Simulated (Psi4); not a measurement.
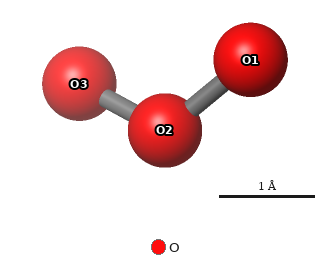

**Figure 1.** The structure (ball-and-stick view, seen at a tilt; atoms are numbered from 1 in the order of the input).

**Run report: O₃, energy and gradient calculation**

The run: energy and gradient calculation of O₃, SMILES O=[O+][O-]. Method and program: wB97X-D/6-31G*, RKS (Psi4 1.11).

The geometry comes from this level: PBE0-D4/def2-TZVP.

The input (job.in)
```
memory 1.6 GB

molecule mol {
  0 1
  O      0.848700    -0.535900     0.409500
  O     -0.228900    -0.317600    -0.159400
  O     -0.619800     0.853500    -0.250100
  symmetry c1
}

set {
  basis                     6-31G*
  scf_type                  df
  orbital_optimizer_package ooo
}

e, wfn = gradient('wb97x-d', return_wfn=True)
print_variables()
```

Launch command:
```bash
psi4 -i job.in -o job.out -n 1
```

Log
```
Psi4 1.11 release

gradient() will perform analytic gradient computation.

   => Loading Basis Set <=

    Name: 6-31G*
    Role: ORBITAL
    Keyword: BASIS

   => WB97X-D: Empirical Dispersion <=

    Chai and Head-Gordon Dispersion Correction

        s6 =       1.000000

         ---------------------------------------------------------
                                   SCF
                              RKS Reference
                        1 Threads,   1525 MiB Core
         ---------------------------------------------------------

  ==> Geometry <==

    Molecular point group: c1
    Full point group: Cs

    Geometry (in Angstrom), charge = 0, multiplicity = 1:

       Center              X                  Y                   Z               Mass
    ------------   -----------------  -----------------  -----------------  -----------------
         O            0.941013495675    -0.538204748174     0.000000000000    15.994914619570
         O           -0.277369937099    -0.318965904124    -0.000000000000    15.994914619570
         O           -0.663643558576     0.857170652298     0.000000000000    15.994914619570

  Running in c1 symmetry.

  Rotational constants: A =      3.93245  B =      0.46614  C =      0.41674 [cm^-1]
  Rotational constants: A = 117891.98564  B =  13974.45955  C =  12493.52542 [MHz]
  Nuclear repulsion =   70.641648328371076

  Charge       = 0
  Multiplicity = 1
  Electrons    = 24
  Nalpha       = 12
  Nbeta        = 12

  ==> Algorithm <==

  SCF Algorithm Type is DF.
  DIIS enabled.
  MOM disabled.
  Fractional occupation disabled.
  Guess Type is SAD.
  Energy threshold   = 1.00e-08
  Density threshold  = 1.00e-08
  Integral threshold = 1.00e-12

  ==> Primary Basis <==

  Basis Set: 6-31G*
    Blend: 6-31G*
    Number of shells: 18
    Number of basis functions: 45
    Number of Cartesian functions: 45
    Spherical Harmonics?: false
    Max angular momentum: 2

  ==> DFT Potential <==

   => LibXC <=

    Version 7.1.2

   => Composite Functional: WB97X-D <=

    wB97X-D Hyb-GGA Exchange-Correlation Functional

    Deriv               =              1
    GGA                 =           TRUE
    Meta                =          FALSE

    Exchange Hybrid     =           TRUE
    MP2 Hybrid          =          FALSE

   => Exchange-Correlation Functionals <=

    1.0000   wB97X-D range-separated functional

   => Exact (HF) Exchange <=

    0.7780            HF,LR [omega = 0.2000]
    0.2220               HF

   => LibXC Density Thresholds  <==

    XC_HYB_GGA_XC_WB97X_D:  1.00E-14

   => Molecular Quadrature <=

    Radial Scheme          =       TREUTLER
    Pruning Scheme         =           NONE
    Nuclear Scheme         =       TREUTLER

    Blocking Scheme        =         OCTREE
    BS radius alpha        =              1
    Pruning alpha          =              1
    Radial Points          =             75
    Spherical Points       =            302
    Total Points           =          62765
    Total Blocks           =            533
    Max Points             =            256
    Max Functions          =             45
    Weights Tolerance      =       1.00E-15

   => Loading Basis Set <=

    Name: (6-31G* AUX)
    Role: JKFIT
    Keyword: DF_BASIS_SCF

  ==> Integral Setup <==

  DFHelper Memory: AOs need 0.012 GiB; user supplied 1.040 GiB.
  SCF_SUBTYPE=INCORE selected. In-core MEM_DF algorithm will be used.
  Using in-core AOs.

  ==> MemDFJK: Density-Fitted J/K Matrices <==

    J tasked:                   Yes
    K tasked:                   Yes
    wK tasked:                  Yes
    Omega:                2.000E-01
    Memory [MiB]:              1065
    Algorithm:                 Core
    Schwarz Cutoff:           1E-12
    Mask sparsity (%):       0.0988
    Fitting Condition:        1E-10

   => Auxiliary Basis Set <=

  Basis Set: (6-31G* AUX)
    Blend: CC-PVDZ-JKFIT
    Number of shells: 72
    Number of basis functions: 243
    Number of Cartesian functions: 243
    Spherical Harmonics?: false
    Max angular momentum: 3

  Cached 100.0% of DFT collocation blocks in 0.077 [GiB].

  Minimum eigenvalue in the overlap matrix is 5.2221110864E-03.
  Reciprocal condition number of the overlap matrix is 9.4573084602E-04.
    Using symmetric orthogonalization.

  ==> Pre-Iterations <==

  SCF Guess: Superposition of Atomic Densities via on-the-fly atomic UHF (no occupation information).

   -------------------------
    Irrep   Nso     Nmo
   -------------------------
     A         45      45
   -------------------------
    Total      45      45
   -------------------------

  ==> Iterations <==

                           Total Energy        Delta E     RMS |[F,P]|

   @DF-RKS iter SAD:  -224.95989962350993   -2.24960e+02   0.00000e+00
   @DF-RKS iter   1:  -225.16260824712222   -2.25163e+02   1.53246e-02 ADIIS+DIIS
   @DF-RKS iter   2:  -225.16260824712222    0.00000e+00   2.34641e-02 EDIIS+DIIS
   @DF-RKS iter   3:  -225.32915698823746   -1.66549e-01   1.04125e-03 EDIIS+DIIS
   @DF-RKS iter   4:  -225.32989069209094   -7.33704e-04   2.10042e-04 ADIIS+DIIS
   @DF-RKS iter   5:  -225.32992714443188   -3.64523e-05   3.80088e-05 DIIS
   @DF-RKS iter   6:  -225.32992930746755   -2.16304e-06   2.01819e-05 DIIS
   @DF-RKS iter   7:  -225.32992961149836   -3.04031e-07   1.19414e-05 DIIS
   @DF-RKS iter   8:  -225.32992969444095   -8.29426e-08   5.95160e-06 DIIS
   @DF-RKS iter   9:  -225.32992971960334   -2.51624e-08   2.13361e-06 DIIS
   @DF-RKS iter  10:  -225.32992972330959   -3.70625e-09   2.60638e-07 DIIS
   @DF-RKS iter  11:  -225.32992972343905   -1.29461e-10   4.69175e-08 DIIS
   @DF-RKS iter  12:  -225.32992972344405   -5.00222e-12   3.72510e-08 DIIS
   @DF-RKS iter  13:  -225.32992972344445   -3.97904e-13   1.65373e-08 DIIS
   @DF-RKS iter  14:  -225.32992972344445    0.00000e+00   5.89699e-09 Converged
  Energy and wave function converged.

  ==> Post-Iterations <==

   Electrons on quadrature grid:
      Ntotal   =   23.9999984917 ; deviation = -1.508e-06

    Orbital Energies [Eh]
    ---------------------

    Doubly Occupied:

       1A    -19.584917     2A    -19.390835     3A    -19.390804
       4A     -1.499439     5A     -1.217395     6A     -0.870829
       7A     -0.706875     8A     -0.693801     9A     -0.683668
      10A     -0.443272    11A     -0.431841    12A     -0.419180

    Virtual:

      13A     -0.099476    14A      0.196005    15A      0.289734
      16A      0.691145    17A      0.793362    18A      0.814673
      19A      0.846945    20A      0.888090    21A      0.944782
      22A      0.983408    23A      1.014009    24A      1.023915
      25A      1.088371    26A      1.311692    27A      1.345214
      28A      1.455567    29A      1.494646    30A      1.497948
      31A      1.853766    32A      1.855284    33A      1.890688
      34A      1.921180    35A      2.148557    36A      2.381294
      37A      2.511632    38A      2.570072    39A      2.671600
      40A      2.693728    41A      2.912199    42A      3.013575
      43A      3.327428    44A      3.536718    45A      3.767224

    Final Occupation by Irrep:
              A
    DOCC [    12 ]
    NA   [    12 ]
    NB   [    12 ]

  @DF-RKS Final Energy:  -225.32996111454739

   => Energetics <=

    Nuclear Repulsion Energy =             70.6416483283710761
    One-Electron Energy =                -448.9770213899681721
    Two-Electron Energy =                 170.9971201845930295
    DFT Exchange-Correlation Energy =     -17.9916768464404342
    Empirical Dispersion Energy =          -0.0000313911028583
    VV10 Nonlocal Energy =                  0.0000000000000000
    Total Energy =                       -225.3299611145473875

Computation Completed

Properties will be evaluated at   0.000000,   0.000000,   0.000000 [a0]

Properties computed using the SCF density matrix

 Multipole Moments:

 ------------------------------------------------------------------------------------
     Multipole            Electronic (a.u.)      Nuclear  (a.u.)        Total (a.u.)
 ------------------------------------------------------------------------------------

 L = 1.  Multiply by 2.5417464519 to convert [e a0] to [Debye]
 Dipole X            :         -0.1696951            0.0000000           -0.1696951
 Dipole Y            :         -0.1951237            0.0000000           -0.1951237
 Dipole Z            :          0.0000000            0.0000000            0.0000000
 Magnitude           :                                                    0.2585917

 ------------------------------------------------------------------------------------

	total time  =          2 seconds =       0.03 minutes

         ------------------------------------------------------------
                                   SCF GRAD
         ------------------------------------------------------------

  ==> Geometry <==

    Molecular point group: c1
    Full point group: Cs

    Geometry (in Angstrom), charge = 0, multiplicity = 1:

       Center              X                  Y                   Z               Mass
    ------------   -----------------  -----------------  -----------------  -----------------
         O            0.941013495675    -0.538204748174     0.000000000000    15.994914619570
         O           -0.277369937099    -0.318965904124    -0.000000000000    15.994914619570
         O           -0.663643558576     0.857170652298     0.000000000000    15.994914619570

  Nuclear repulsion =   70.641648328371076

  ==> Basis Set <==

  Basis Set: 6-31G*
    Blend: 6-31G*
    Number of shells: 18
    Number of basis functions: 45
    Number of Cartesian functions: 45
    Spherical Harmonics?: false
    Max angular momentum: 2

  ==> DFJKGrad: Density-Fitted SCF Gradients <==

    Gradient:                    1
    J tasked:                  Yes
    K tasked:                  Yes
    wK tasked:                 Yes
    Omega:               2.000E-01
    Integrals threads:           1
    Memory [MiB]:             1144
    Schwarz Cutoff:          1E-12
    Fitting Condition:       1E-10

   => Auxiliary Basis Set <=

  Basis Set: (6-31G* AUX)
    Blend: CC-PVDZ-JKFIT
    Number of shells: 72
    Number of basis functions: 243
    Number of Cartesian functions: 243
    Spherical Harmonics?: false
    Max angular momentum: 3

  ==> DFT Potential <==

   => LibXC <=

    Version 7.1.2

   => Composite Functional: WB97X-D <=

    wB97X-D Hyb-GGA Exchange-Correlation Functional

    Deriv               =              1
    GGA                 =           TRUE
    Meta                =          FALSE

    Exchange Hybrid     =           TRUE
    MP2 Hybrid          =          FALSE

   => Exchange-Correlation Functionals <=

    1.0000   wB97X-D range-separated functional

   => Exact (HF) Exchange <=

    0.7780            HF,LR [omega = 0.2000]
    0.2220               HF

   => LibXC Density Thresholds  <==

    XC_HYB_GGA_XC_WB97X_D:  1.00E-14

   => Molecular Quadrature <=

    Radial Scheme          =       TREUTLER
    Pruning Scheme         =           NONE
    Nuclear Scheme         =       TREUTLER

    Blocking Scheme        =         OCTREE
    BS radius alpha        =              1
    Pruning alpha          =              1
    Radial Points          =             75
    Spherical Points       =            302
    Total Points           =          62765
    Total Blocks           =            533
    Max Points             =            256
    Max Functions          =             45
    Weights Tolerance      =       1.00E-15

  -Total Gradient:
     Atom            X                  Y                   Z
    ------   -----------------  -----------------  -----------------
       1       -0.014073909710     0.000831497710    -0.000000000000
       2        0.011289189013     0.012991616860    -0.000000000000
       3        0.002779641839    -0.013828962102     0.000000000000

	total time  =          1 seconds =       0.02 minutes

  Variable Map:
  ----------------------------------------------------------------------------
  "CURRENT ENERGY"                       =>    -225.329961114547
  "CURRENT REFERENCE ENERGY"             =>    -225.329961114547
  "DFT FUNCTIONAL TOTAL ENERGY"          =>    -225.329929723445
  "DFT TOTAL ENERGY"                     =>    -225.329961114547
  "DFT VV10 ENERGY"                      =>       0.000000000000
  "DFT XC ENERGY"                        =>     -17.991676846440
  "DISPERSION CORRECTION ENERGY"         =>      -0.000031391103
  "GRID ELECTRONS ALPHA"                 =>      11.999999245873
  "GRID ELECTRONS BETA"                  =>      11.999999245873
  "GRID ELECTRONS TOTAL"                 =>      23.999998491746
  "NUCLEAR REPULSION ENERGY"             =>      70.641648328371
  "ONE-ELECTRON ENERGY"                  =>    -448.977021389968
  "SCF ITERATION ENERGY"                 =>    -225.329961114547
  "SCF ITERATIONS"                       =>      14.000000000000
  "SCF TOTAL ENERGY"                     =>    -225.329961114547
  "TWO-ELECTRON ENERGY"                  =>     170.997120184593
  "WB97X-D DISPERSION CORRECTION ENERGY" =>      -0.000031391103
  "XC GRID RADIAL POINTS"                =>      75.000000000000
  "XC GRID SPHERICAL POINTS"             =>     302.000000000000
  "XC GRID TOTAL POINTS"                 =>   62765.000000000000

  Array Variable Map:
  ----------------------------------------------------------------------------
  "-D GRADIENT"                          =>      -0.000035016035 ... -0.000000000000 3 by 3
  "CURRENT DIPOLE"                       =>      -0.169695142520 ... 0.000000000000 1 by 3
  "CURRENT GRADIENT"                     =>      -0.014073909710 ... 0.000000000000 3 by 3
  "DFT TOTAL GRADIENT"                   =>      -0.014073909710 ... 0.000000000000 3 by 3
  "SCF DIPOLE"                           =>      -0.169695142520 ... 0.000000000000 1 by 3
  "SCF TOTAL ENERGIES"                   =>    -225.329961114547 ... -225.329961114547 1 by 1
  "SCF TOTAL GRADIENT"                   =>      -0.014073909710 ... 0.000000000000 3 by 3

    Psi4 run time: 0:00:02.20
```

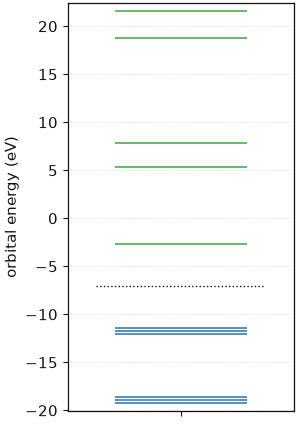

**Figure 2.** Orbital energies near the frontier; the dotted line parts filled from empty levels, and levels within 0.02 eV of each other stand side by side. Highest filled −11.41 eV, lowest empty −2.71 eV, 8.70 eV apart.

Summary

| quantity | value |
| --- | --- |
| outcome | converged |
| total energy | −225.329961 hartree |
| dispersion energy | −0.000031 hartree |
| basis functions | 45 |
| largest force | 0.885 eV/Å |
| HOMO | −11.41 eV |
| LUMO | −2.71 eV |
| dipole moment | 0.66 D |
| hardware | 1 thread of Intel Xeon (Granite Rapids), 64 GiB of memory available, shared host |
| wall time | 3 s |
| peak memory | 0.26 GiB |
